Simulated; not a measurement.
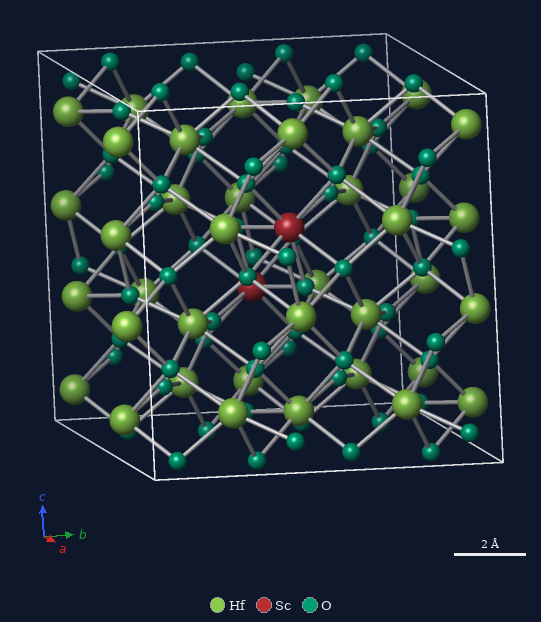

Fig. 1: The structure as given in the input (ball-and-stick view of the cell of the calculation, seen slightly off an axis). An atom can appear more than once, as a periodic image.

## Single-point calculation of Hf30Sc2O64 (part 1 of 2)

- system: Hf30Sc2O64 (defect cell, 96 atoms in the cell)
- method: DFT, r2SCAN, PAW, plane waves

The program's output
```
Pseudopotentials: kind: paw
Functional definition: r2SCAN
  parameter k0 = 0.174
  parameter k1 = 0.065
  parameter a1 = 4.9479
  exchange = r2scan_x(k0 = k0, k1 = k1, a1 = a1)
  correlation = r2scan_c
Crystal: 96 atoms, lattice volume = 1096.708 Å³
Basis set: ecut = 500 eV, 27823 PW (Γ), exchange–correlation on 300×320×320 points (64 copies of the dense FFT grid, shifted against one another)
Bands: 712, of which v1, the nominal top of the filled ones, is band 593 counted from 1 (592 counted from 0)
Symmetry: 1 space group operations
k-points: 1
Non-local potential: Hf, projectors of the file, l = 0: 3, l = 1: 2, l = 2: 2, l = 3: 3
Non-local potential: Sc, projectors of the file, l = 0: 3, l = 1: 2, l = 2: 3, l = 3: 1
Non-local potential: O, projectors of the file, l = 0: 2, l = 1: 2, l = 2: 1
PAW form: soft (Blöchl's): semilocal exchange-correlation on the pseudo side does not see the compensation charge
PAW frozen core: Hf, regenerated for the run's functional (the file was generated under x = pbe(κ = 0.804, μ = 0.2195149727645171), c = pbe(β = 0.06672455060314922))
PAW frozen core: Sc, regenerated for the run's functional (the file was generated under x = pbe(κ = 0.804, μ = 0.2195149727645171), c = pbe(β = 0.06672455060314922))
PAW frozen core: O, regenerated for the run's functional (the file was generated under x = pbe(κ = 0.804, μ = 0.2195149727645171), c = pbe(β = 0.06672455060314922))
PAW one-centre angular grid: Hf, 974 points (default); XC on 160 Gauss nodes
PAW one-centre angular grid: Sc, 590 points (default); XC on 160 Gauss nodes
PAW one-centre angular grid: O, 302 points (default); XC on 160 Gauss nodes
Initial density: superposition of atomic densities (neutral atoms: chi_scale 0, normalization atom), corrected by the library's trained network
Initial wavefunctions: pseudopotential atomic-orbital guess
Functional: x = r2scan, c = r2scan; τ floored in thin density (d = 2e-4 eV/Å³)
SCF iter   1: F=—  HF=-512853.657335 eV  |F-HF|=—  |Δ(HF+E_count)|=         —  Δρ=1.59e-2  dr2=4.12e0  dr2_τ=6.28e0  ethr=1.77e-3  ⟨swp⟩=6.0  Hψ=2136  notcnv=0  defer=107
preconditioner: auto → Resta (q_TF=auto, 2.764 Å⁻¹)  ε∞=4.9  [insulator: Δε(μ)=0.297 eV  Ē_g=19.016 eV  σ=0.010 eV  W_gap=1.00  n_scr=410 (ndim 8)  ℏωp=37.6 eV  f_vac=0.074  D(μ)=0.00/eV (n_scr^D=0)  ε∞_Penn≈4.9]
SCF iter   2: F=—  HF=-512855.330779 eV  |F-HF|=—  |Δ(HF+E_count)|=    1.67e0  Δρ=1.81e-2  dr2=5.83e0  dr2_τ=4.16e-1  ethr=3.47e-4  ⟨swp⟩=2.0  Hψ=1257  notcnv=0  defer=112
SCF iter   3: F=—  HF=-512855.155458 eV  |F-HF|=—  |Δ(HF+E_count)|=   1.75e-1  Δρ=9.17e-3  dr2=1.70e0  dr2_τ=9.15e-2  ethr=3.47e-4  ⟨swp⟩=2.0  Hψ=1012  notcnv=0  defer=112
SCF iter   4: F=—  HF=-512855.020075 eV  |F-HF|=—  |Δ(HF+E_count)|=   1.35e-1  Δρ=6.77e-3  dr2=1.06e0  dr2_τ=2.89e-2  ethr=1.43e-4  ⟨swp⟩=2.0  Hψ=607  notcnv=0  defer=112
SCF iter   5: F=—  HF=-512854.951520 eV  |F-HF|=—  |Δ(HF+E_count)|=   6.86e-2  Δρ=5.24e-3  dr2=5.54e-1  dr2_τ=2.29e-2  ethr=8.90e-5  ⟨swp⟩=2.0  Hψ=825  notcnv=0  defer=112
SCF iter   6: F=—  HF=-512854.942835 eV  |F-HF|=—  |Δ(HF+E_count)|=   8.69e-3  Δρ=1.48e-3  dr2=2.76e-2  dr2_τ=1.93e-3  ethr=4.67e-5  ⟨swp⟩=2.0  Hψ=605  notcnv=0  defer=112
SCF iter   7: F=—  HF=-512854.948399 eV  |F-HF|=—  |Δ(HF+E_count)|=   5.56e-3  Δρ=2.29e-3  dr2=1.37e-1  dr2_τ=2.65e-3  ethr=2.33e-6  ⟨swp⟩=2.0  Hψ=1010  notcnv=0  defer=112
SCF iter   8: F=—  HF=-512854.951838 eV  |F-HF|=—  |Δ(HF+E_count)|=   3.44e-3  Δρ=9.28e-4  dr2=2.59e-2  dr2_τ=1.59e-3  ethr=2.33e-6  ⟨swp⟩=2.0  Hψ=603  notcnv=0  defer=112
SCF iter   9: F=—  HF=-512854.936690 eV  |F-HF|=—  |Δ(HF+E_count)|=   1.51e-2  Δρ=5.48e-4  dr2=8.86e-3  dr2_τ=5.65e-5  ethr=2.18e-6  ⟨swp⟩=1.0  Hψ=600  notcnv=0  defer=112
SCF iter  10: F=—  HF=-512854.941677 eV  |F-HF|=—  |Δ(HF+E_count)|=   4.99e-3  Δρ=3.65e-4  dr2=4.03e-3  dr2_τ=4.25e-5  ethr=7.47e-7  ⟨swp⟩=1.0  Hψ=600  notcnv=0  defer=112
SCF iter  11: F=—  HF=-512854.946733 eV  |F-HF|=—  |Δ(HF+E_count)|=   5.06e-3  Δρ=1.66e-4  dr2=8.30e-4  dr2_τ=9.46e-6  ethr=3.40e-7  ⟨swp⟩=1.0  Hψ=600  notcnv=0  defer=112
SCF iter  12: F=—  HF=-512854.936579 eV  |F-HF|=—  |Δ(HF+E_count)|=   1.02e-2  Δρ=4.84e-5  dr2=6.58e-5  dr2_τ=1.11e-6  ethr=7.00e-8  ⟨swp⟩=1.0  Hψ=600  notcnv=0  defer=112
SCF iter  13: F=—  HF=-512854.940948 eV  |F-HF|=—  |Δ(HF+E_count)|=   4.37e-3  Δρ=2.18e-5  dr2=8.73e-6  dr2_τ=4.17e-7  ethr=5.55e-9  ⟨swp⟩=1.0  Hψ=712  notcnv=0  defer=112
SCF iter  14: F=—  HF=-512854.940947 eV  |F-HF|=—  |Δ(HF+E_count)|=   3.37e-7  Δρ=8.77e-6  dr2=1.13e-6  dr2_τ=1.03e-7  ethr=7.36e-10  ⟨swp⟩=2.0  Hψ=1003  notcnv=0  defer=112
SCF iter  15: F=—  HF=-512854.940947 eV  |F-HF|=—  |Δ(HF+E_count)|=   7.58e-8  Δρ=3.46e-6  dr2=1.70e-7  dr2_τ=1.89e-8  ethr=9.54e-11  ⟨swp⟩=2.0  Hψ=1003  notcnv=0  defer=112
SCF iter  16: F=—  HF=-512854.940947 eV  |F-HF|=—  |Δ(HF+E_count)|=   4.25e-9  Δρ=2.46e-6  dr2=1.47e-7  dr2_τ=4.87e-9  ethr=8.43e-12  ⟨swp⟩=9.0  Hψ=2573  notcnv=0
SCF iter  17: F=-512854.940947 eV  HF=-512854.940947 eV  |F-HF|=4.29e-8  |Δ(HF+E_count)|=   2.15e-9  Δρ=1.37e-6  dr2=4.78e-8  dr2_τ=1.39e-9  ethr=8.43e-12  ⟨swp⟩=2.0  Hψ=1512  notcnv=0
SCF 1 converged in 17 iterations: F = -512854.940947 eV  dr2 = 4.78e-8
  greatest PAW one-centre occupation: 0.999 electrons in one spin orbital (limit 2), on the Hf atom at site 20 (counted from 0), in its partial waves of l = 3
```

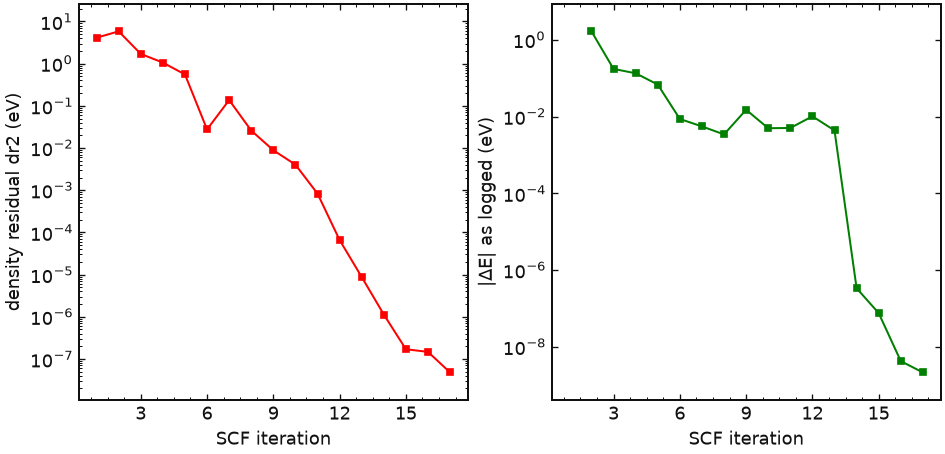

Fig. 2: Convergence of the self-consistent field: density residual dr2 and size of the energy change against the SCF iteration. The residual comes down, with one marked jump up, by a factor of about 5, at step 7.

```
NSCF: frozen V_eff on 1 k-points
SCF converged after 17 iterations
Free energy (F): -512854.940947 eV
Harris-Foulkes:  -512854.940947 eV  (|F-HF|=4.29e-8)
Internal energy: -512854.927517 eV  (E = F + TS)
E sigma→0 (E₀):  -512854.934232 eV
Entropy (-TS):   -0.013430 eV (-0.140 meV/atom)
Fermi energy:    13.421164 eV
--- Per-component energies (eV) ---
  E_band       = -1105.382817
  E_kinetic    = 24501.954579
  E_local      = -190588.438128  (includes V_loc(G=0)·N_el)
  E_nonlocal   = -34216.619024
  E_hartree    = 87063.716570
  E_xc         = -13433.091895
  E_vxc        = -15880.854590  (∫ρ·V_xc dr)
  E_paw        = -220728.322400  (= ΣΔE_a)
  E_vpaw       = 40072.615411  (= ΣTr[D̂ρ^β])
  E_aug_tail   = 0.066235  (compensation charges beyond the density's cutoff)
  E_vtau       = 878.450803  (kinetic-family band-sum trace: ∫τ·v_τ [+ j·A + Jᵃ·Aᵃ] dr)
  E_ewald      = -165461.317908
  E_core_change = 7.124453  (= ΣΔE_core)
  E_smearing   = -0.013430  (= −TS)
  E_closure    = 0.000000  (closes the sum)
  Σ components = -512854.940947   (vs F -512854.940947, Δ=0.00e0)
--- Forces (eV/Å), atoms counted from 1 ---
  atom   1  Hf    -0.07136451    -0.05899456    -0.00920953
  atom   2  Hf    -0.07010989    -0.05565965    -0.00943226
  atom   3  Hf    -0.07521120    -0.06217675     0.00375539
  atom   4  Hf    -0.08011844    -0.05152902    -0.02086463
  atom   5  Hf    -0.06616251    -0.05555959    -0.00844857
  atom   6  Hf    -0.05690073    -0.05929548    -0.00414033
  atom   7  Hf    -0.06543616    -0.05908385    -0.00855413
  atom   8  Hf     0.04622669    -0.04325017     0.00013842
  atom   9  Hf     0.04318453    -0.06991441     0.00996576
  atom  10  Hf     0.06466575    -0.06339723     0.00514047
  atom  11  Hf     0.03669582    -0.05214437     0.00369626
  atom  12  Hf     0.07411770    -0.04342406     0.01017341
  atom  13  Hf     0.07189392    -0.03626025     0.01627518
  atom  14  Hf     0.07898539    -0.06312502     0.01172097
  atom  15  Hf     0.08167560    -0.06718213     0.01062412
  atom  16  Hf     0.06120821     0.06279118     0.00940265
  atom  17  Hf     0.05090816     0.05617426     0.00566767
  atom  18  Hf     0.06275269     0.05697054     0.00833455
  atom  19  Hf     0.08787671     0.05602160     0.01847374
  atom  20  Hf     0.08296496     0.05869911     0.00123288
  atom  21  Hf     0.07433013     0.05023350     0.01287349
  atom  22  Hf     0.07637518     0.05388305     0.00706722
  atom  23  Hf    -0.07162172     0.07114192    -0.01181415
  atom  24  Hf    -0.07548279     0.06274059    -0.00822135
  atom  25  Hf    -0.06518391     0.03669662    -0.01163906
  atom  26  Hf    -0.07222229     0.04761088    -0.01143001
  atom  27  Hf    -0.03994954     0.04919870    -0.00737808
  atom  28  Hf    -0.06465891     0.05962927    -0.00368225
  atom  29  Hf    -0.05007661     0.06865866    -0.01352965
  atom  30  Hf    -0.04667540     0.04633530    -0.00035192
  atom  31  Sc     0.02027297    -0.06349042     0.02324556
  atom  32  Sc    -0.01837772     0.06351987    -0.02147529
  atom  33  O      0.01192042    -0.01126939    -0.01697429
  atom  34  O      0.01801396    -0.01408052    -0.01656564
  atom  35  O      0.01076096     0.00028365    -0.01662599
  atom  36  O      0.01364176    -0.00853232    -0.01312155
  atom  37  O      0.01574176    -0.00802925    -0.01045742
  atom  38  O      0.01358176    -0.00594611    -0.01604804
  atom  39  O      0.01554443    -0.00635601    -0.01428513
  atom  40  O     -0.01994936     0.01548908    -0.01047100
  atom  41  O     -0.01198708    -0.01074394     0.01446190
  atom  42  O     -0.04533546    -0.04431744     0.03241792
  atom  43  O     -0.01321872    -0.00602604     0.01385954
  atom  44  O     -0.01388053    -0.01054865     0.01746614
  atom  45  O     -0.01657660    -0.01575096     0.01370981
  atom  46  O     -0.01754960    -0.00981874     0.01472482
  atom  47  O     -0.01744831    -0.01058819     0.01577859
  atom  48  O     -0.01355973    -0.00672527     0.01089268
  atom  49  O      0.02209427    -0.01862168     0.01276083
  atom  50  O     -0.01153811     0.00671034     0.01369951
  atom  51  O     -0.01084776     0.00626208     0.01579127
  atom  52  O     -0.01223143     0.00574622     0.01208838
  atom  53  O     -0.01701876     0.00859549     0.01382163
  atom  54  O     -0.01540843     0.00405583     0.01643411
  atom  55  O     -0.02033773     0.01678976     0.01509073
  atom  56  O     -0.01743481     0.01171824     0.01659752
  atom  57  O      0.01061350     0.00547797    -0.01114640
  atom  58  O      0.01360767     0.01090425    -0.01525752
  atom  59  O      0.01194644     0.00777197    -0.01434093
  atom  60  O      0.01082098     0.01299870    -0.01519145
  atom  61  O      0.01602450     0.01435385    -0.01803991
  atom  62  O      0.01698973     0.00773120    -0.01350671
  atom  63  O      0.04576635     0.04567743    -0.03315483
  atom  64  O      0.01452099     0.01043797    -0.01448065
  atom  65  O     -0.01033980    -0.01143043    -0.00968131
  atom  66  O     -0.00609240    -0.00499482    -0.00316385
  atom  67  O     -0.00550163    -0.00180895    -0.00364561
  atom  68  O     -0.00882510    -0.00483648    -0.00688191
  atom  69  O     -0.01963981    -0.00276045    -0.00523901
  atom  70  O     -0.01312947    -0.02635531     0.01429034
  atom  71  O     -0.01786334    -0.00736701    -0.00715544
  atom  72  O     -0.01776243    -0.00213586    -0.00734654
  atom  73  O      0.01639110    -0.00647569     0.01241703
  atom  74  O      0.02069395    -0.00353410     0.01217233
  atom  75  O      0.01806276     0.00003573     0.00767292
  atom  76  O      0.02007886     0.01070524     0.03036169
  atom  77  O      0.01326383    -0.00705651     0.01280204
  atom  78  O      0.01049391    -0.01241563     0.00417393
  atom  79  O      0.00663913    -0.00266137     0.01169540
  atom  80  O      0.01559710     0.01294036    -0.00498897
  atom  81  O      0.01801879     0.00335838     0.00843776
  atom  82  O      0.01644418     0.00732140     0.00603786
  atom  83  O      0.00676375     0.02756063    -0.01673658
  atom  84  O      0.01907405     0.00094959     0.00494544
  atom  85  O      0.01068242     0.00551559     0.00480720
  atom  86  O      0.00662030     0.00444409     0.00458704
  atom  87  O      0.00758543     0.00492039     0.00279438
  atom  88  O      0.00656353     0.01100595     0.00879248
  atom  89  O     -0.01617555    -0.01682119     0.00686854
  atom  90  O     -0.00658954     0.00166123    -0.01464804
  atom  91  O     -0.01100282     0.01054495    -0.00520994
  atom  92  O     -0.01202554     0.00877605    -0.01087581
  atom  93  O     -0.02270573    -0.00832932    -0.03016960
  atom  94  O     -0.01865993    -0.00085494    -0.00932982
  atom  95  O     -0.02011946     0.00569313    -0.01438691
  atom  96  O     -0.01841221     0.00507827    -0.01091675
  max |Σ_I F_I| component: 1.40e-4 eV/Å
--- Band table (eV) ---
```

Cost: the r2SCAN single point behind this (96 atoms in its input) took 8.4 s of wall time on one NVIDIA H100 GPU, with 4 threads of AMD EPYC 7R13. The command was `dft run in.yaml --threads 4 --pin off --max-ram 38950MiB --runs-dir r --events-out ev --progress --plain --backend cuda --devices 0, --max-vram 37GiB`. The host was shared with other jobs. The program was a development build.
